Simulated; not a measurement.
C₂H₇BO₂: several calculations on one system

### Relaxation

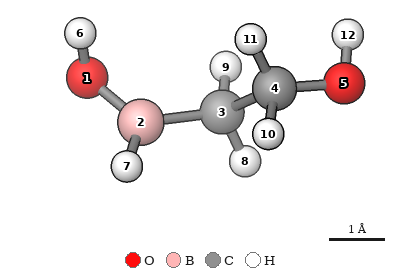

C2H7BO2, before the relaxation. The picture is a ball-and-stick view, seen at a tilt.

The run was meant to prepare an end point of a later path (torsion) calculation, from a guessed geometry; whether the relaxed structure still is that end point isn't judged here.

Computed with RKS PBE/def2-SVP.

The input:
```yaml
crystal:
  periodic: [false, false, false]
  atoms:
    - { symbol: O, position_ang: [-2.1483, 1.2777, -0.1744] }
    - { symbol: B, position_ang: [-1.5025, 0.0796, 0.1411] }
    - { symbol: C, position_ang: [-0.1624, -0.2834, -0.6006] }
    - { symbol: C, position_ang: [1.0866, -0.4045, 0.4186] }
    - { symbol: O, position_ang: [2.2017, -0.7724, -0.2533] }
    - { symbol: H, position_ang: [-1.832, 2.006, 0.4468] }
    - { symbol: H, position_ang: [-1.9287, -0.6516, 0.9495] }
    - { symbol: H, position_ang: [-0.223, -1.2284, -1.1352] }
    - { symbol: H, position_ang: [0.1164, 0.5267, -1.2823] }
    - { symbol: H, position_ang: [0.7752, -1.2119, 1.1816] }
    - { symbol: H, position_ang: [1.1405, 0.5399, 1.0021] }
    - { symbol: H, position_ang: [2.5533, 0.0671, -0.6599] }
basis:
  gaussian: { orbitals: def2-SVP }
hamiltonian:
  xc: pbe
relax:
  f_tol: 0.015
  max_steps: 40
```

Launched with:
```bash
dft run input.yaml --threads 2 --pin off --max-ram 3072MiB --backend cpu --events-out ev --progress --plain --runs-dir out
```

### Where does the relaxation end?

H6 moves most after the best rigid fit: 1.23 Å. By element the largest moves are H 1.23 Å, C 0.30 Å, B 0.27 Å, O 0.25 Å. Some distances before and after: C3–C4 1.617 → 1.533 Å, C4–O5 1.353 → 1.418 Å, B2–H7 1.170 → 1.228 Å, C4–H10 1.154 → 1.111 Å. Bond angles that change, for instance: B2–C3–H8 112.6° → 105.7°, C4–C3–H9 104.6° → 111.0°, O5–C4–H11 116.9° → 111.5°. Among other motions, groups turn about O1–B2 by about 90°, C4–O5 by about 20°. After 18 accepted moves (20 points after the start) the energy has fallen by 102.8 kJ/mol. The largest force component goes from 3.6 to 0.01 eV/Å. The line search rejected the trial steps at points 3, 16 of the run, counted from 0.

The structure at the end:

```xyz
12

O    -2.0891    1.3730   -0.2466
B    -1.3659    0.3088    0.2058
C    -0.0055   -0.0513   -0.4999
C     1.1396   -0.4549    0.4365
O     2.2557   -1.0178   -0.2329
H    -2.9269    1.4815    0.2384
H    -1.8012   -0.3614    1.1376
H    -0.2267   -0.9336   -1.1489
H     0.3098    0.7675   -1.1852
H     0.7879   -1.2345    1.1456
H     1.4379    0.4234    1.0638
H     2.5611   -0.3558   -0.8803
```

After the run, drawn alike:

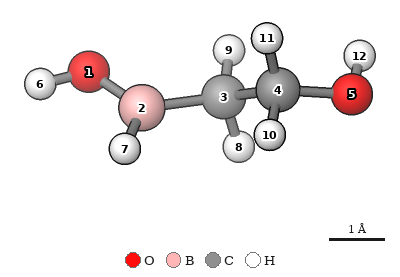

### Relaxation

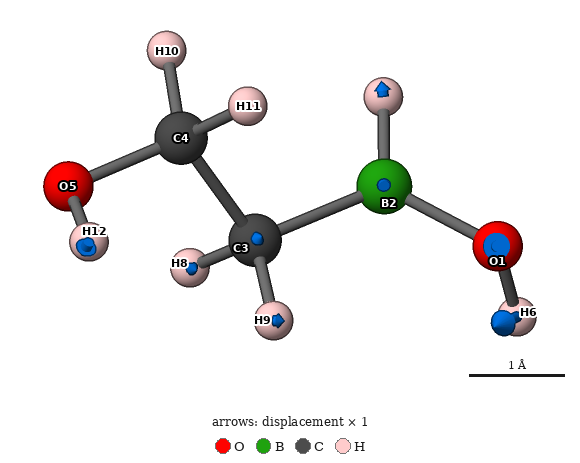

A relaxation of C2H7BO2. The starting structure is drawn; blue arrows show the displacements, at their true length. The two geometries are superimposed by the best rigid fit.

Style: ball-and-stick. Shown at a tilt.

The run was meant to prepare an end point of a later path (torsion) calculation, from a guessed geometry; whether the relaxed structure still is that end point isn't judged here.

Method: RKS PBE/def2-SVP.

Input file:
```yaml
crystal:
  periodic: [false, false, false]
  atoms:
    - { symbol: O, position_ang: [-2.1483, 1.2777, -0.1744] }
    - { symbol: B, position_ang: [-1.5025, 0.0796, 0.1411] }
    - { symbol: C, position_ang: [-2.13704, -0.86637, 1.2275] }
    - { symbol: C, position_ang: [-2.54357, -2.30823, 0.61988] }
    - { symbol: O, position_ang: [-3.0308, -3.10518, 1.59852] }
    - { symbol: H, position_ang: [-1.832, 2.006, 0.4468] }
    - { symbol: H, position_ang: [-0.51001, -0.2398, -0.39064] }
    - { symbol: H, position_ang: [-1.46479, -1.05611, 2.06091] }
    - { symbol: H, position_ang: [-3.08122, -0.44205, 1.58413] }
    - { symbol: H, position_ang: [-1.56589, -2.73692, 0.18238] }
    - { symbol: H, position_ang: [-3.2013, -2.1324, -0.25862] }
    - { symbol: H, position_ang: [-3.98254, -2.83127, 1.71192] }
basis:
  gaussian: { orbitals: def2-SVP }
hamiltonian:
  xc: pbe
relax:
  f_tol: 0.015
  max_steps: 40
output:
  orbitals: {}
```

Launched with:
```bash
dft run input.yaml --threads 2 --pin off --max-ram 3072MiB --backend cpu --events-out ev --progress --plain --runs-dir out
```

Q: What happened in the run?

A: The atom that moves furthest after the best rigid fit is H6 (0.62 Å). By element the largest moves are H 0.62 Å, O 0.57 Å, C 0.12 Å, B 0.12 Å. Among the contacts that change: C3–C4 1.617 → 1.535 Å, C4–O5 1.353 → 1.417 Å, B2–H7 1.170 → 1.221 Å, C4–H10 1.154 → 1.110 Å. Among the angles between lasting bonds that change: O1–B2–H7 121.6° → 114.4°, B2–C3–H8 112.6° → 105.5°, C4–C3–H9 104.6° → 110.2°. Among other motions, groups turn about O1–B2 by about 90°, C4–O5 by about 20°. After 10 accepted moves (11 points after the start) the energy has fallen by 98.0 kJ/mol. Largest force component: 2.9 eV/Å at the start, 0.01 eV/Å at the end. The line search rejected the trial step at point 6 of the run, counted from 0.

### Path

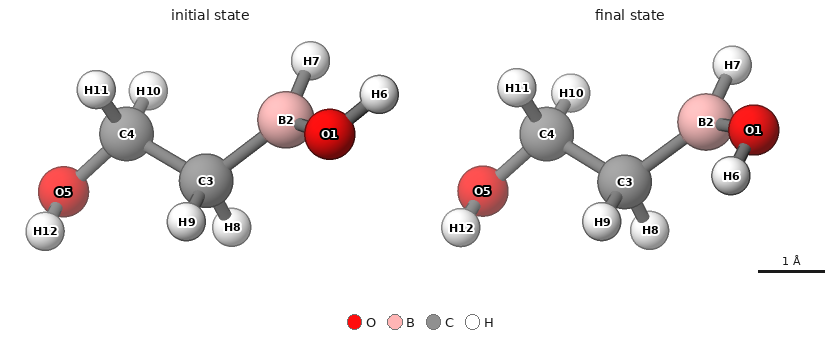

The two relaxed end points of a path for C$_{2}$H$_{7}$BO$_{2}$. Style: ball-and-stick. Shown at a tilt.

These are results of RKS PBE/def2-SVP, not measurements.

Set-up: 5 movable images; climbing image; force threshold 0.03 eV/Å; iteration limit 60.

Start:
```xyz
12

O    -2.0927    1.3684   -0.2418
B    -1.3616    0.3152    0.2236
C    -0.0149   -0.0639   -0.4982
C     1.1473   -0.4450    0.4264
O     2.2503   -1.0256   -0.2494
H    -2.9212    1.4899    0.2559
H    -1.7798   -0.3310    1.1799
H    -0.2488   -0.9620   -1.1206
H     0.2879    0.7371   -1.2097
H     0.8086   -1.2062    1.1613
H     1.4577    0.4485    1.0257
H     2.5439   -0.3805   -0.9189
```

End:
```xyz
12

O    -2.3394    1.1726    0.1513
B    -1.4461    0.1808    0.4198
C    -0.1226   -0.0680   -0.4097
C     1.1146   -0.4361    0.4214
O     2.2024   -0.9149   -0.3505
H    -2.0552    1.7353   -0.5940
H    -1.7606   -0.5430    1.3518
H    -0.3446   -0.9400   -1.0718
H     0.1112    0.7830   -1.0942
H     0.8572   -1.2566    1.1238
H     1.4123    0.4359    1.0574
H     2.4475   -0.2041   -0.9713
```

What barrier does the band find between them, and by what path?

Answer. Forward barrier 0.65 eV, backward barrier 0.61 eV, with image 3 at the top; the reaction energy is +0.04 eV. The motion is a rotation about the O1–B2 bond by about 180°. No bond forms or breaks between the ends. Bond angles that change up to the highest image, for instance: B2–O1–H6 112.2° → 124.4°, B2–C3–H8 105.7° → 102.5°. The band converged in 21 iterations, with a climbing image at the top. At the top, the vibrational analysis gives one imaginary mode (812i cm⁻¹), as a transition state must have.

Energies of the converged images:

| image | path (Å) | E (eV) |
| --- | --- | --- |
| 0 | 0.00 | 0.000 |
| 1 | 0.38 | 0.040 |
| 2 | 0.75 | 0.368 |
| 3 | 1.13 | 0.653 |
| 4 | 1.50 | 0.378 |
| 5 | 1.86 | 0.079 |
| 6 | 2.23 | 0.042 |

The geometry at the top of the path:

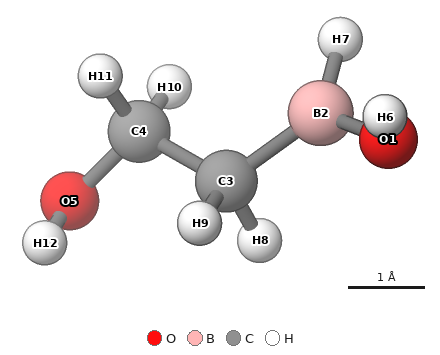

Wall time of the runs: PBE/def2-SVP relaxation (2 runs, 12 atoms), 23 to 38 s each; PBE/def2-SVP vibrational analysis, 68 s; PBE/def2-SVP path search (12 atoms), 2.9 min. They ran on 2 threads of Arm Neoverse V2. Each time covers all that its run computed. The hosts were shared, so the times are rough. The program was a development build.
